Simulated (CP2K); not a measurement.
**SiHCl2OF (SMILES O[Si](F)(Cl)Cl): AM1**

Aim: the vertical ionisation energy of SiHCl2OF at AM1, from 2 runs. 

The calculation is run with CP2K 2026.2.

11 further runs of the same task are left out: 6 that didn't finish, 5 set aside as unsound or not needed. Runs told in other sessions of the task aren't counted.

### Step 1. The molecule

SiHCl2OF has 6 atoms, charge 0, and is taken as a singlet. SMILES: `O[Si](F)(Cl)Cl`. Geometry: relaxed at PBE0-D4/def2-TZVP. This is one conformer, not always the lowest.

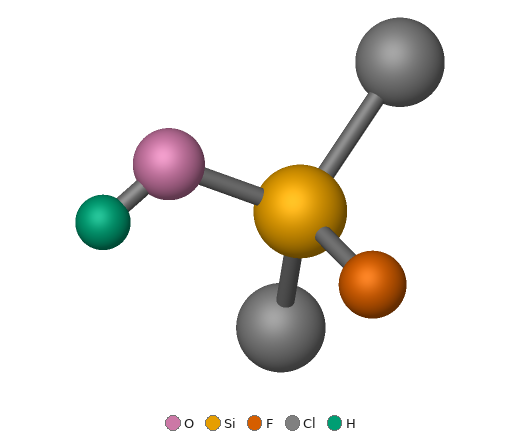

The structure, seen from a chosen angle (oxygen pink, silicon amber, fluorine orange, chlorine grey, hydrogen teal).

### Step 2. The energy at AM1

calc.inp

```
&GLOBAL
  PROJECT_NAME calc
  RUN_TYPE ENERGY
  PRINT_LEVEL MEDIUM
&END GLOBAL
&FORCE_EVAL
  METHOD Quickstep
  &DFT
    CHARGE 0
    MULTIPLICITY 1
    &QS
      METHOD AM1
      EPS_DEFAULT 1.0E-10
      &SE
        &COULOMB
          CUTOFF [angstrom] 50
          RC_RANGE [angstrom] 0
        &END COULOMB
        &EXCHANGE
          CUTOFF [angstrom] 50
          RC_RANGE [angstrom] 0
        &END EXCHANGE
      &END SE
    &END QS
    &POISSON
      PERIODIC NONE
      POISSON_SOLVER ANALYTIC
    &END POISSON
    &SCF
      SCF_GUESS ATOMIC
      EPS_SCF 1.0E-07
      MAX_SCF 150
      ADDED_MOS 8
      &DIAGONALIZATION
        ALGORITHM STANDARD
      &END DIAGONALIZATION
      &MIXING
        METHOD DIRECT_P_MIXING
        ALPHA 0.4
      &END MIXING
    &END SCF
    &PRINT
      &MOMENTS
        PERIODIC F
        REFERENCE COM
        MAX_MOMENT 1
      &END MOMENTS
      &MO ON
        ENERGIES T
        OCCUPATION_NUMBERS T
        NDIGITS 6
        &EACH
          QS_SCF 0
        &END EACH
        ADD_LAST NUMERIC
      &END MO
      &HIRSHFELD OFF
      &END HIRSHFELD
    &END PRINT
  &END DFT
  &SUBSYS
    &CELL
      ABC [angstrom] 14.5 15 15
      PERIODIC NONE
    &END CELL
    &COORD
      O      6.425500     7.748200     8.458050
      Si     7.152700     7.307900     7.088150
      F      8.516400     6.567800     7.379950
      Cl     6.011900     6.021600     6.015950
      Cl     7.551200     8.978400     6.041050
      H      5.983600     7.079000     8.984050
    &END COORD
  &END SUBSYS
&END FORCE_EVAL
```

On the command line:

```console
$ OMP_NUM_THREADS=1 cp2k.psmp -i calc.inp -o calc.out
```

The log of the run:

```text
CP2K| version string:                                       CP2K version 2026.2
[...]
 GLOBAL| Method name                                                        CP2K
[...]
 GLOBAL| Run type                                                         ENERGY
[...]
 *** WARNING in qs_environment.F:2210 :: More added MOs requested than     ***
 *** available. The full set of unoccupied MOs will be used. Use           ***
 *** 'ADDED_MOS -1' to always use all available MOs and to get rid of this ***
[...]
                             - Atoms:                                          6
[...]
                             - Spherical basis functions:                     21
[...]
 Number of electrons:                                                         32
[...]
     1 P_Mix/Diag. 0.40E+00    0.0     0.64299508       -56.6752823284 -5.67E+01
[...]
    20 DIIS/Diag.  0.65E-07    0.0     0.00000007       -60.8784209833  0.00E+00
  *** SCF run converged in    20 steps ***
  Core-core repulsion energy [eV]:                           2190.43149802998596
  Core Hamiltonian energy [eV]:                             -2808.01165317031246
  Two-electron integral energy [eV]:                        -2078.01185363359173
  Electronic energy [eV]:                                   -3847.01757998710809
  Total energy [eV]:                                        -1656.58608195712236
  Atomic reference energy [eV]:                              1646.06084617472516
  Heat of formation [kcal/mol]:                              -242.71772243246841
[...]
 SE_DIPOLE| Moment [Debye]          0.58166144       0.95032865      -1.81081971
 SE_DIPOLE| Derivative [a.u.]       0.00000000       0.00000000       0.00000000
 ENERGY| Total FORCE_EVAL ( QS ) energy [hartree]            -60.878420983282169
[...]
```

It took 0.42 s on 1 thread of Arm Neoverse N1, shared host; peak memory 0.14 GiB.

### Step 3. The doublet cation, same level

job.inp

```
&GLOBAL
  PROJECT_NAME job
  RUN_TYPE ENERGY
  PRINT_LEVEL MEDIUM
&END GLOBAL
&FORCE_EVAL
  METHOD QS
  &DFT
    CHARGE 1
    MULTIPLICITY 2
    SPIN_POLARIZED T
    &QS
      METHOD AM1
      EPS_DEFAULT 1.0E-10
      &SE
        &COULOMB
          CUTOFF [angstrom] 50
          RC_RANGE [angstrom] 0
        &END COULOMB
        &EXCHANGE
          CUTOFF [angstrom] 50
          RC_RANGE [angstrom] 0
        &END EXCHANGE
      &END SE
    &END QS
    # cluster boundary conditions
    &POISSON
      PERIODIC NONE
      POISSON_SOLVER ANALYTIC
    &END POISSON
    &SCF
      SCF_GUESS ATOMIC
      EPS_SCF 1.0E-07
      MAX_SCF 40
      &OT
        MINIMIZER CG
        PRECONDITIONER FULL_SINGLE_INVERSE
      &END OT
      &OUTER_SCF
        EPS_SCF 1.0E-07
        MAX_SCF 10
      &END OUTER_SCF
    &END SCF
    &PRINT
      &MOMENTS
        PERIODIC F
        REFERENCE COM
        MAX_MOMENT 1
      &END MOMENTS
      &MO_CUBES
        NLUMO 3
        NHOMO -1
        WRITE_CUBE F
      &END MO_CUBES
      &HIRSHFELD OFF
      &END HIRSHFELD
    &END PRINT
  &END DFT
  &SUBSYS
    &CELL
      ABC 14.5 15 15
      PERIODIC NONE
    &END CELL
    &COORD
      O      6.425500     7.748200     8.458050
      Si     7.152700     7.307900     7.088150
      F      8.516400     6.567800     7.379950
      Cl     6.011900     6.021600     6.015950
      Cl     7.551200     8.978400     6.041050
      H      5.983600     7.079000     8.984050
    &END COORD
  &END SUBSYS
&END FORCE_EVAL
```

On the command line:

```console
$ OMP_NUM_THREADS=1 cp2k.psmp job.inp > job.out
```

The log of the run:

```text
CP2K| version string:                                       CP2K version 2026.2
[...]
 GLOBAL| Method name                                                        CP2K
[...]
 GLOBAL| Run type                                                         ENERGY
[...]
                             - Atoms:                                          6
[...]
                             - Spherical basis functions:                     21
[...]
 Number of electrons:                                                         16
[...]
     1 OT CG       0.80E-01    0.0     0.17818228       -56.4250872777 -5.64E+01
[...]
    18 OT CG       0.42E+00    0.0     0.00000010       -60.4273404282 -1.93E-12
  *** SCF run converged in    18 steps ***
  Core-core repulsion energy [eV]:                           2190.43149802998596
  Core Hamiltonian energy [eV]:                             -2730.89133080600095
  Two-electron integral energy [eV]:                        -2207.70344609415315
  Electronic energy [eV]:                                   -3834.74305385307753
  Total energy [eV]:                                        -1644.31155582309157
  Atomic reference energy [eV]:                              1646.06084617472516
  Heat of formation [kcal/mol]:                                40.33959702182597
[...]
 SE_DIPOLE| Moment [Debye]         -0.17238165      -2.89600674       0.30023733
 SE_DIPOLE| Derivative [a.u.]       0.00000000       0.00000000       0.00000000
 *** WARNING in qs_scf_post_se.F:140 :: Printing of MO cube files not ***
 *** implemented for Semi-Empirical method.                           ***
 ENERGY| Total FORCE_EVAL ( QS ) energy [hartree]            -60.427340428219786
[...]
```

It took 2.6 s on 1 thread of Arm Neoverse N1, shared host; peak memory 0.14 GiB.

### Step 4. Summary of results

At AM1:

| quantity | value |
| --- | --- |
| singlet SiHCl2OF: total energy | -60.87842 Eh |
| singlet SiHCl2OF: dipole moment | 2.13 D |
| singlet SiHCl2OF: HOMO energy | -12.66 eV |
| singlet SiHCl2OF: LUMO energy | -0.85 eV |
| singlet SiHCl2OF: HOMO–LUMO gap | 11.81 eV |
| singlet SiHCl2OF: heat of formation | -242.7 kcal/mol |
| doublet cation: total energy | -60.42734 Eh |
| doublet cation: heat of formation | 40.3 kcal/mol |
| vertical ionisation energy (to the doublet cation) | 12.275 eV |

**Reading.** Removing an electron at fixed nuclei costs 12.27 eV (1184 kJ/mol).
